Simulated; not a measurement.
## Frequency calculation of Si₂H₄F₂

The run: frequency calculation of Si₂H₄F₂, SMILES F[SiH2][SiH2]F. Method and program: MP2/6-31G*, RHF.

The geometry was optimised with MP2/6-31G*. Figures and captions count atoms from 1; the log counts them from 0 in places.

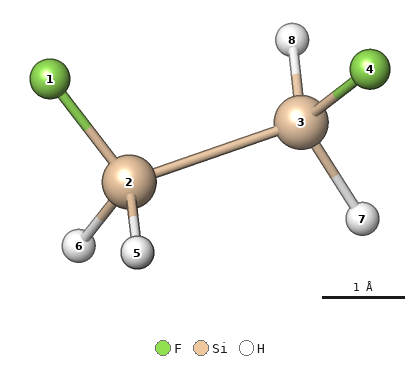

Fig. 1: The structure as given in the input (ball-and-stick view, seen at a tilt; atoms are numbered from 1 in the order of the input). Bond lengths as drawn: F–Si 1.63 Å, H–Si 1.48 to 1.49 Å and Si–Si 2.34 Å.

### Key numbers

- outcome: converged
- total energy: −779.645329 hartree
- SCF energy: −779.144652 hartree
- MP2 energy: −779.645329 hartree
- correlation energy: −0.500676 hartree
- basis functions: 76
- largest force: 0.001 eV/Å
- SCF solution under orbital rotations: stable
- zero-point energy: 0.041886 hartree
- wavenumbers, lowest and highest: 69 and 2334 cm⁻¹
- hardware: 1 thread of Intel Xeon (Granite Rapids), 16 GiB of memory available, shared host
- wall time: 56 s
- peak memory: 0.17 GiB

### Input
```yaml
crystal:
  periodic: [false, false, false]
  atoms:
    - {symbol: F, position_ang: [-1.960131, 1.217201, -0.262665]}
    - {symbol: Si, position_ang: [-0.359283, 1.120435, 0.007387]}
    - {symbol: Si, position_ang: [0.351755, -1.104746, 0.040181]}
    - {symbol: F, position_ang: [0.298357, -1.756043, -1.449103]}
    - {symbol: H, position_ang: [0.345832, 1.904333, -1.037075]}
    - {symbol: H, position_ang: [-0.071374, 1.716855, 1.338325]}
    - {symbol: H, position_ang: [1.760623, -1.132383, 0.513815]}
    - {symbol: H, position_ang: [-0.480779, -1.931351, 0.949135]}
basis:
  gaussian:
    orbitals: "6-31G*"
phonons:
  temperatures: {t_min: 298.15, t_max: 298.15, t_step: 1}
correlation:
  method: mp2
```

Launch command:
```bash
dft run input.yaml --threads 1 --pin off --max-ram 3480MiB --events-out events.jsonl --progress --plain --runs-dir runs
```

### What the program printed
```
Functional definition: HF
  name "HF"
  exchange = exact_x
  correlation = 0
these checks for a lower state are left out or cut short: cluster_reference
753 factors; integrals over basis functions are off by at most 6.5e-4 eV
mean field evaluation 1: about -21198.8881 eV, gradient 3.5e1 eV
mean field evaluation 2: about -21198.9472 eV, gradient 3.5e1 eV
mean field evaluation 4: about -21201.5771 eV, gradient 2.3e0 eV
mean field evaluation 8: about -21201.6060 eV, gradient 6.3e-2 eV
mean field -21201.60607191 eV, -779.1446521780 hartree, gradient 2.0e-6 eV, S^2 0.000000; 0 other end points of the search recorded, 0 dependent functions left out
12 core orbitals not correlated: weight in the atoms' cores, before any rotation towards them, 1.000 or more for the frozen orbitals, at most 0.000 for the correlated occupied ones
reference -21201.60607191 eV, -779.1446521780 hartree; 13, 13 occupied and 51, 51 virtual orbitals, 753 factors
second order -13.62409918 eV of doubles, -0.00000000 eV of singles
the calculation of the forces begins
these checks for a lower state are left out or cut short: starts, cluster_reference, orbital_swaps, neighbouring_geometries, increment
753 factors; integrals over basis functions are off by at most 6.5e-4 eV
mean field evaluation 16: about -21201.6082 eV, gradient 1.1e-1 eV
mean field -21201.60823066 eV, -779.1447315105 hartree, gradient 2.7e-6 eV, S^2 0.000000; 0 other end points of the search recorded, 0 dependent functions left out
[... from here on the field's lines of each further geometry are left out, up to the last ...]
12 core orbitals not correlated: weight in the atoms' cores, before any rotation towards them, 1.000 or more for the frozen orbitals, at most 0.000 for the correlated occupied ones
reference -21201.60560036 eV, -779.1446348486 hartree; 13, 13 occupied and 51, 51 virtual orbitals, 753 factors
second order -13.62454225 eV of doubles, -0.00000000 eV of singles
the calculation of the forces begins
these checks for a lower state are left out or cut short: starts, cluster_reference, orbital_swaps, neighbouring_geometries, increment
753 factors; integrals over basis functions are off by at most 6.5e-4 eV
mean field -21201.60648658 eV, -779.1446674168 hartree, gradient 9.4e-7 eV, S^2 0.000000; 0 other end points of the search recorded, 0 dependent functions left out
12 core orbitals not correlated: weight in the atoms' cores, before any rotation towards them, 1.000 or more for the frozen orbitals, at most 0.000 for the correlated occupied ones
reference -21201.60648658 eV, -779.1446674168 hartree; 13, 13 occupied and 51, 51 virtual orbitals, 753 factors
second order -13.62365775 eV of doubles, -0.00000000 eV of singles
the calculation of the forces begins
Total energy: -21215.23017109 eV, -779.6453285882 hartree
Atom 0 at    -1.960131     1.217201    -0.262665 Å, force     0.000229    -0.000426    -0.000479 eV/Å
Atom 1 at    -0.359283     1.120435     0.007387 Å, force    -0.000182    -0.000699     0.000333 eV/Å
Atom 2 at     0.351755    -1.104746     0.040181 Å, force     0.000103     0.000675    -0.000392 eV/Å
Atom 3 at     0.298357    -1.756043    -1.449103 Å, force    -0.000607     0.000299     0.000077 eV/Å
Atom 4 at     0.345832     1.904333    -1.037075 Å, force    -0.000346    -0.000053    -0.000418 eV/Å
Atom 5 at    -0.071374     1.716855     1.338325 Å, force     0.000684     0.000257     0.000495 eV/Å
Atom 6 at     1.760623    -1.132383     0.513815 Å, force     0.000484     0.000132     0.000740 eV/Å
Atom 7 at    -0.480779    -1.931351     0.949135 Å, force    -0.000365    -0.000186    -0.000356 eV/Å
Dipole moment:     0.270485     0.090671     0.287667 e Å
Vibrations: 68.57 129.71 200.89 434.67 472.44 584.63 769.83 781.62 872.86 876.80 919.74 983.05 985.53 1009.24 2309.40 2322.60 2330.35 2333.75 cm⁻¹, zero-point energy 1.139765 eV
Checks for a lower state left out: cluster_reference
```

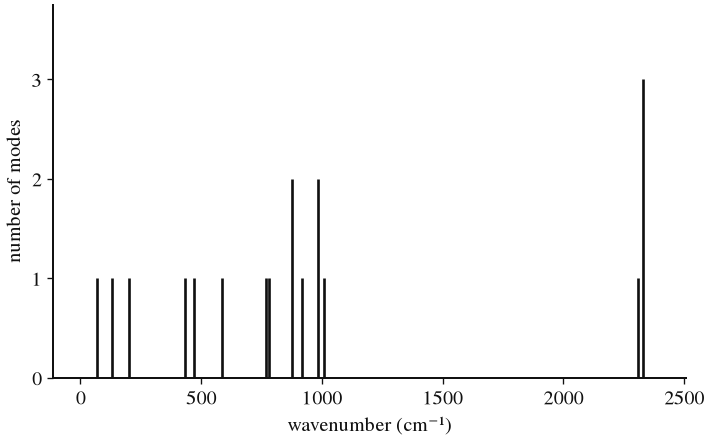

Fig. 2: Harmonic vibrational wavenumbers from the force constants; neighbouring modes closer than 10 cm⁻¹ are counted in one stick. 18 modes from 69 to 2334 cm⁻¹, none imaginary.
